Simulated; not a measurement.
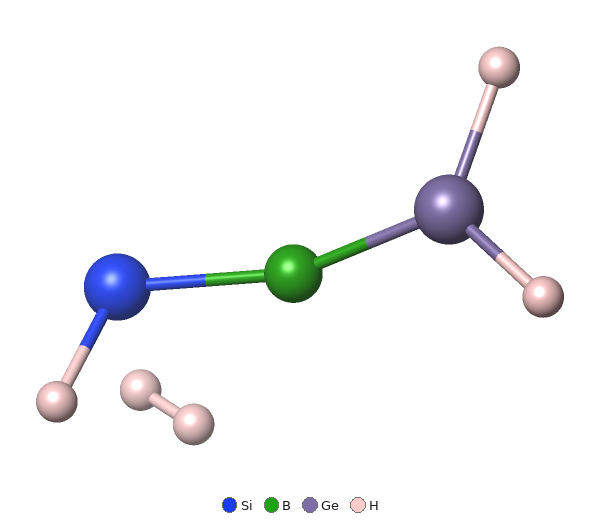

The geometry was computed by an optimisation with PBE0-D4/def2-TZVP. No frequency run is at hand to confirm it as a minimum. Method: RKS PBE0-D4/def2-TZVPP.

Computed properties:

The species is BGeH₅Si.
- HOMO energy (Kohn–Sham orbital): −5.74 eV
- LUMO energy (Kohn–Sham orbital): −2.33 eV
- HOMO–LUMO gap: 3.41 eV
- dispersion correction: −14.8 kJ/mol

Cost: the PBE0-D4/def2-TZVPP run behind this (8 atoms in its input) took 3.5 s of wall time on 2 threads of Arm Neoverse V2. The host was shared with other jobs. The program was a development build.
